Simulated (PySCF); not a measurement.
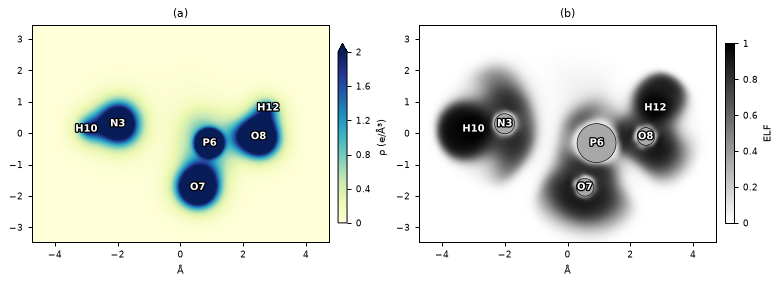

The picture shows: B2H4NO2PS2 (SMILES O=P1(O)SBNBS1). (a) electron density; (b) electron localisation function on the plane of atoms O7, P6 and O8. Grey discs cover the atomic cores in the ELF map.

Geometry: GFN2-xTB.

Computed with PySCF 2.14.0, PBE0/pcSseg-1, SCF density, gas phase, non-relativistic.

Input

```
{"job": {"kind": "nmr", "xc": "PBE0", "basis": "pcSseg-1"}, "charge": 0, "multiplicity": 1}
S     -0.676425    -1.758555     0.181992
B      0.931326    -1.347052    -0.489489
N      1.497427    -0.048625    -0.454740
B      1.243552     1.140235     0.273243
S     -0.272109     1.464029     1.169008
P     -1.457024     0.193068    -0.032906
O     -1.548887     0.629293    -1.418855
O     -2.874328     0.152743     0.678697
H      1.557429    -2.232789    -0.924200
H      2.385751    -0.011560    -0.937580
H      2.083931     1.947850     0.359191
H     -2.870643    -0.128637     1.595640
```

Launched as:

```sh
OMP_NUM_THREADS=1 python cluster_run.py task.json out
```

Q: Describe what can be read from this map.

A:
- Atoms in the plane: N, P, O and H.
- P–O (1.46 Å): ρ is about 1.9 e/Å³ halfway; the ELF peaks at about 0.85 between the atoms: a polar covalent bond.
- O–H (0.96 Å): ρ at the midpoint is about 3.7 e/Å³; the ELF climbs to about 1 towards the hydrogen, as it does in any bond to H: an ordinary covalent bond to hydrogen.
- P–O (1.59 Å): the density is about 1.5 e/Å³ at the midpoint; the ELF peaks at about 0.85 between the atoms; a polar covalent bond.
- N–H (1.01 Å): ρ is about 2.9 e/Å³ halfway; the ELF climbs to about 1 towards the hydrogen; an ordinary covalent bond to hydrogen.
- The ELF also peaks beside O7, O8 and N3, away from the bonds: lone-pair regions.

Time and hardware: the PBE0/pcSseg-1 NMR shielding run behind this (12 atoms in its input) needed 20 s on one thread of AMD EPYC 9R45, with a peak memory of 0.98 GiB. The host was shared, so the time is rough.
